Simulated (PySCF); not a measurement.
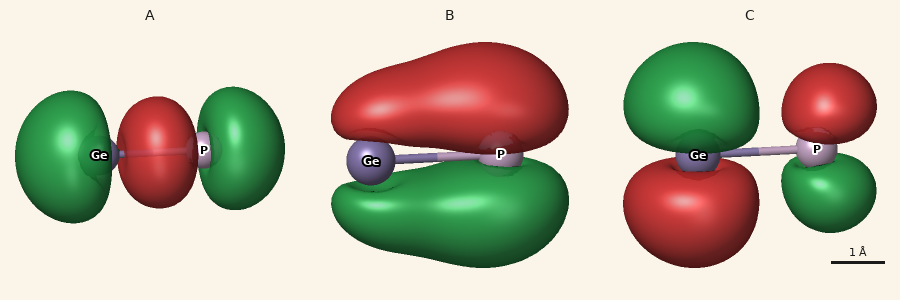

GeP (charge +1, triplet). Three frontier α-spin orbitals, each drawn at the value that holds 80 % of its norm (green and red are the two phases), in no order; of a degenerate pair one member is drawn.

Method: PBE0/def2-TZVPPD, non-relativistic Hamiltonian with scalar-relativistic core potentials where named, at a bond length of 2.310 Å (PySCF).

Q: Name the orbitals and rank them from lowest to highest energy.

A: Orbital B: π, occupied in this spin, −13.97 eV; mainly on P (80 %).
Orbital A: σ, occupied in this spin, −13.52 eV; shared between the atoms (Ge 50 %, P 50 %).
Orbital C: π, empty in this spin, −9.04 eV; mainly on Ge (80 %).
